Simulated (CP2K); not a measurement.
# PM3 run of CH2FNO (SMILES [H]/N=C(/O)F)

Aim: the vertical ionisation energy of CH2FNO at PM3, from 2 runs. 

Program for the calculation: CP2K 2026.2.

3 further runs of the same task are left out: 1 that didn't finish, 2 set aside as unsound or not needed.

**1. The molecule**

The species is CH2FNO (6 atoms), meant as a singlet with charge 0. SMILES: `[H]/N=C(/O)F`. The shape is that of a GFN2-xTB optimisation. This is one conformer, not always the lowest.

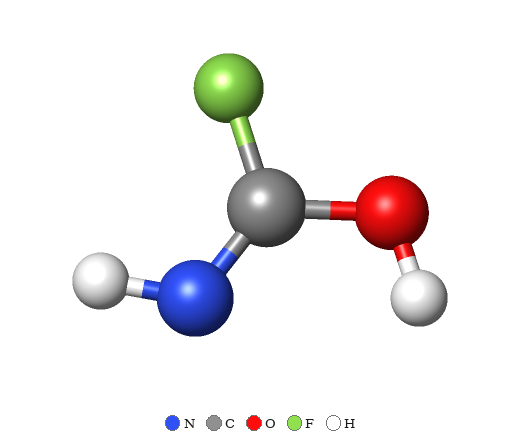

Viewed from a chosen angle; nitrogen blue, carbon grey, oxygen red, fluorine green, hydrogen white.

**2. Energy and forces at PM3**

The input, molecule.xyz:

```xyz
6

N     -0.187860     0.928320    -0.456610
C     -0.087960    -0.234580    -0.040880
O      0.683210    -0.619820     0.954120
F     -0.750260    -1.301590    -0.536160
H     -0.818040     1.085990    -1.230060
H      1.160900     0.141690     1.309600
```

The input, gas.inp:

```
&GLOBAL
   PROJECT_NAME gas
   RUN_TYPE ENERGY_FORCE
   PRINT_LEVEL MEDIUM
&END GLOBAL

&FORCE_EVAL
   METHOD Quickstep
   &DFT
      CHARGE 0
      MULTIPLICITY 1
      # Quickstep
      &QS
         METHOD PM3
         EPS_DEFAULT 1.0E-10
         &SE
            &COULOMB
               CUTOFF [angstrom] 50
               RC_RANGE [angstrom] 0
            &END COULOMB
            &EXCHANGE
               CUTOFF [angstrom] 50
               RC_RANGE [angstrom] 0
            &END EXCHANGE
         &END SE
      &END QS
      &POISSON
         PERIODIC NONE
         POISSON_SOLVER ANALYTIC
      &END POISSON
      # self-consistent field
      &SCF
         SCF_GUESS ATOMIC
         EPS_SCF 1.0E-07
         MAX_SCF 80
         &DIAGONALIZATION
            ALGORITHM STANDARD
         &END DIAGONALIZATION
         &MIXING
            METHOD DIRECT_P_MIXING
            ALPHA 0.4
         &END MIXING
      &END SCF
      &PRINT
         &MOMENTS
            PERIODIC F
            REFERENCE COM
            MAX_MOMENT 1
         &END MOMENTS
         &MO ON
            ENERGIES T
            OCCUPATION_NUMBERS T
            NDIGITS 6
            &EACH
               QS_SCF 0
            &END EACH
            ADD_LAST NUMERIC
         &END MO
         &HIRSHFELD OFF
         &END HIRSHFELD
      &END PRINT
   &END DFT
   &SUBSYS
      # vacuum box
      &CELL
         ABC [angstrom] 12 12.4 12.5
         PERIODIC NONE
      &END CELL
      &TOPOLOGY
         COORD_FILE_NAME molecule.xyz
         COORD_FILE_FORMAT XYZ
         &CENTER_COORDINATES
         &END CENTER_COORDINATES
      &END TOPOLOGY
   &END SUBSYS
   &PRINT
      &FORCES ON
      &END FORCES
   &END PRINT
&END FORCE_EVAL
```

The run is started by

```
$ OMP_NUM_THREADS=1 cp2k.psmp -i gas.inp > gas.out 2>&1
```

Log (excerpt; [...] marks lines left out):

```text
CP2K| version string:                                       CP2K version 2026.2
[...]
 GLOBAL| Method name                                                        CP2K
[...]
 GLOBAL| Run type                                                   ENERGY_FORCE
[...]
                             - Atoms:                                          6
[...]
                             - Spherical basis functions:                     18
[...]
 Number of electrons:                                                         24
[...]
     1 P_Mix/Diag. 0.40E+00    0.0     0.67743839       -33.4771721167 -3.35E+01
[...]
    19 DIIS/Diag.  0.55E-07    0.0     0.00000010       -38.4188714207 -1.42E-13
  *** SCF run converged in    19 steps ***
  Core-core repulsion energy [eV]:                           1520.59164551603271
  Core Hamiltonian energy [eV]:                             -1744.58790583440464
  Two-electron integral energy [eV]:                        -1642.86879449290564
  Electronic energy [eV]:                                   -2566.02230308085745
  Total energy [eV]:                                        -1045.43065756482474
  Atomic reference energy [eV]:                              1042.08092768124379
  Heat of formation [kcal/mol]:                               -77.24661232449611
[...]
 SE_DIPOLE| Moment [Debye]         -0.19494436      -0.55351348      -0.07830204
 SE_DIPOLE| Derivative [a.u.]       0.00000000       0.00000000       0.00000000
 ENERGY| Total FORCE_EVAL ( QS ) energy [hartree]            -38.418871420717558
 FORCES| Atomic forces [hartree/bohr]
 FORCES|   Atom     x               y               z               |f|
 FORCES|      1 -1.93580912E-02  8.50161886E-02 -4.44114084E-02   9.78512198E-02
 FORCES|      2 -2.27325529E-02 -7.93494956E-02 -6.07152139E-03   8.27645745E-02
 FORCES|      3  2.38615777E-02 -6.10102868E-03  2.92363716E-02   3.82277761E-02
 FORCES|      4  1.44400692E-02  9.82105140E-03  1.43002176E-02   2.25713285E-02
 FORCES|      5  1.04390026E-02  2.22502936E-03  1.15937350E-02   1.57587507E-02
 FORCES|      6 -6.65000537E-03 -1.16117450E-02 -4.64739436E-03   1.41652204E-02
 FORCES| Sum    -5.27355937E-16 -2.22044605E-16  7.21644966E-16
 FORCES| Total atomic force                                       9.20966638E-16
[...]
```

Run time: 0.28 s. Hardware: 1 thread of Arm Neoverse V1, shared host.

**3. The doublet cation at the same level**

molecule.xyz is that of step 2.

The input, gas.inp:

```
&GLOBAL
 PROJECT gas
 RUN_TYPE ENERGY_FORCE
 PRINT_LEVEL MEDIUM
&END GLOBAL

&FORCE_EVAL
 METHOD QS
 &DFT
  CHARGE 1
  MULTIPLICITY 2
  UKS T
  ! Quickstep
  &QS
   METHOD PM3
   EPS_DEFAULT 1.0E-10
   &SE
    &COULOMB
     CUTOFF [angstrom] 50
     RC_RANGE [angstrom] 0
    &END COULOMB
    &EXCHANGE
     CUTOFF [angstrom] 50
     RC_RANGE [angstrom] 0
    &END EXCHANGE
   &END SE
  &END QS
  &POISSON
   PERIODIC NONE
   POISSON_SOLVER ANALYTIC
  &END POISSON
  ! self-consistent field
  &SCF
   SCF_GUESS ATOMIC
   EPS_SCF 1.0E-07
   MAX_SCF 50
   &OT
    MINIMIZER DIIS
    PRECONDITIONER FULL_ALL
   &END OT
   &OUTER_SCF
    EPS_SCF 1.0E-07
    MAX_SCF 5
   &END OUTER_SCF
  &END SCF
  ! extra output
  &PRINT
   &MOMENTS
    PERIODIC F
    REFERENCE COM
    MAX_MOMENT 1
   &END MOMENTS
   &MO_CUBES
    NLUMO 3
    NHOMO -1
    WRITE_CUBE F
   &END MO_CUBES
   &HIRSHFELD OFF
   &END HIRSHFELD
  &END PRINT
 &END DFT
 &SUBSYS
  &CELL
   ABC 12 12.4 12.5
   PERIODIC NONE
  &END CELL
  &TOPOLOGY
   COORD_FILE_NAME molecule.xyz
   COORD_FILE_FORMAT XYZ
   &CENTER_COORDINATES
   &END CENTER_COORDINATES
  &END TOPOLOGY
 &END SUBSYS
 ! extra output
 &PRINT
  &FORCES ON
  &END FORCES
 &END PRINT
&END FORCE_EVAL
```

The run is started by

```
$ OMP_NUM_THREADS=1 cp2k.psmp -i gas.inp -o gas.out
```

Log (excerpt; [...] marks lines left out):

```text
CP2K| version string:                                       CP2K version 2026.2
[...]
 GLOBAL| Method name                                                        CP2K
[...]
 GLOBAL| Run type                                                   ENERGY_FORCE
[...]
                             - Atoms:                                          6
[...]
                             - Spherical basis functions:                     18
[...]
 Number of electrons:                                                         12
[...]
     1 OT DIIS     0.15E+00    0.0     0.26903332       -34.2901563746 -3.43E+01
[...]
    18 OT DIIS     0.15E+00    0.0     0.00000004       -38.0215152518 -7.80E-11
  *** SCF run converged in    18 steps ***
  Core-core repulsion energy [eV]:                           1520.59164551603271
  Core Hamiltonian energy [eV]:                             -1691.34031326334571
  Two-electron integral energy [eV]:                        -1727.73875715644613
  Electronic energy [eV]:                                   -2555.20969184156866
  Total energy [eV]:                                        -1034.61804632553617
  Atomic reference energy [eV]:                              1042.08092768124379
  Heat of formation [kcal/mol]:                               172.09814610238755
[...]
 SE_DIPOLE| Moment [Debye]         -0.56948296      -5.08793211       0.65668737
 SE_DIPOLE| Derivative [a.u.]       0.00000000       0.00000000       0.00000000
 *** WARNING in qs_scf_post_se.F:140 :: Printing of MO cube files not ***
 *** implemented for Semi-Empirical method.                           ***
 ENERGY| Total FORCE_EVAL ( QS ) energy [hartree]            -38.021515251833108
 FORCES| Atomic forces [hartree/bohr]
 FORCES|   Atom     x               y               z               |f|
 FORCES|      1 -6.02815920E-02  8.33248313E-02 -9.13545454E-02   1.37559263E-01
 FORCES|      2  1.56728771E-02 -1.40118921E-01  5.40862646E-02   1.51010845E-01
 FORCES|      3  7.60309494E-03  2.95988128E-03  7.99689158E-03   1.14244573E-02
 FORCES|      4  1.93435460E-02  3.26748841E-02  1.41949048E-02   4.05378359E-02
 FORCES|      5  1.73172834E-02  3.50767624E-02  1.10173351E-02   4.06404877E-02
 FORCES|      6  3.44790585E-04 -1.39174376E-02  4.05914933E-03   1.45014014E-02
 FORCES| Sum    -5.27355937E-16 -4.44089210E-16  8.32667268E-16
 FORCES| Total atomic force                                       1.08104315E-15
[...]
```

Wall time 1.3 s (1 thread of Arm Neoverse V1, shared host).

**4. Results**

At PM3:

| quantity | value |
| --- | --- |
| singlet CH2FNO: total energy | -38.41887 Eh |
| singlet CH2FNO: dipole moment | 0.59 D |
| singlet CH2FNO: HOMO energy | -11.20 eV |
| singlet CH2FNO: heat of formation at this unrelaxed shape | -77.2 kcal/mol |
| singlet CH2FNO: largest force on an atom | 5.032 eV/Å |
| doublet cation: total energy | -38.02152 Eh |
| doublet cation: heat of formation at this unrelaxed shape | 172.1 kcal/mol |
| doublet cation: largest force on an atom | 7.765 eV/Å |
| vertical ionisation energy (to the doublet cation) | 10.813 eV |

What this shows: Removing an electron at fixed nuclei costs 10.81 eV (249 kcal/mol). The largest force (singlet CH2FNO) is 5.03 eV/Å: the shape isn't a stationary point for this species at this level.
